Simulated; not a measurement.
# Neighbours in SnO, shell by shell

SnO (space group P6₃mc, No. 186), a = 4.153 Å and c = 5.522 Å. This is the relaxed structure, by PBE.

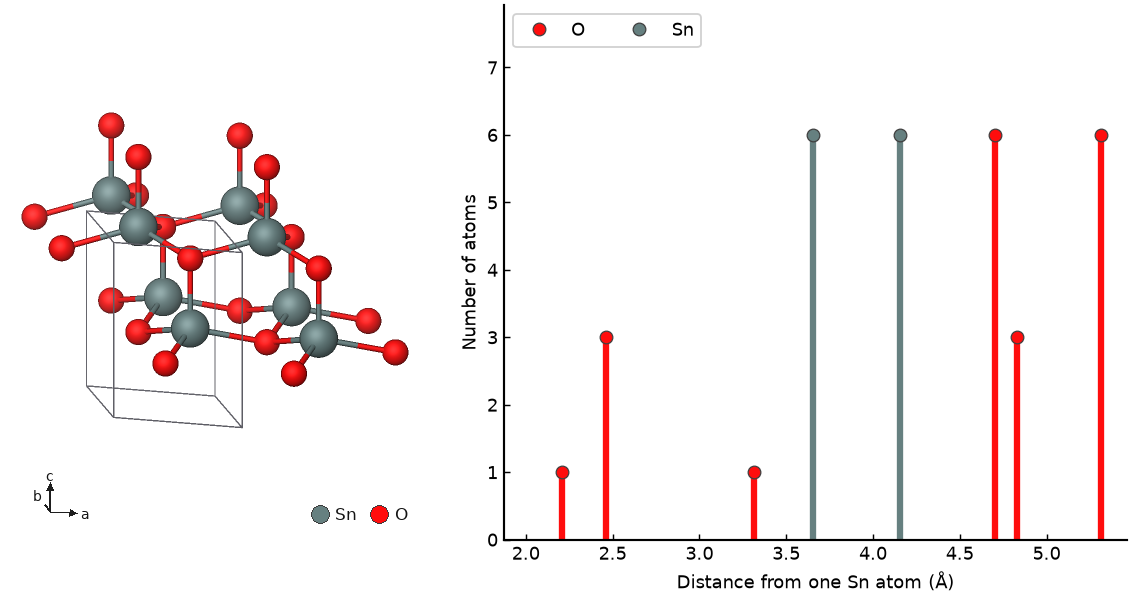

Counting outward from one Sn, the atoms come in shells: 1 O at 2.21 Å, 3 O at 2.46 Å, 1 O at 3.32 Å and 6 Sn at 3.66 Å. A pair distribution function has its peaks at these distances, each broadened by the atoms' motion. The nearest other Sn atoms lie 3.66 Å away, 1.66 times as far as the first shell.

| distance (Å) | element | atoms |
| --- | --- | --- |
| 2.207 | O | 1 |
| 2.461 | O | 3 |
| 3.315 | O | 1 |
| 3.657 | Sn | 6 |
| 4.153 | Sn | 6 |
| 4.703 | O | 6 |
| 4.827 | O | 3 |
| 5.314 | O | 6 |

This arrangement was built for the calculation; it isn't taken from a measured crystal.

The run (cell relaxation, PBE, SnO, 4 atoms, k-mesh 9×9×6, cutoff 420 eV) took 37 s on 2 threads of Arm Neoverse N1, shared host.
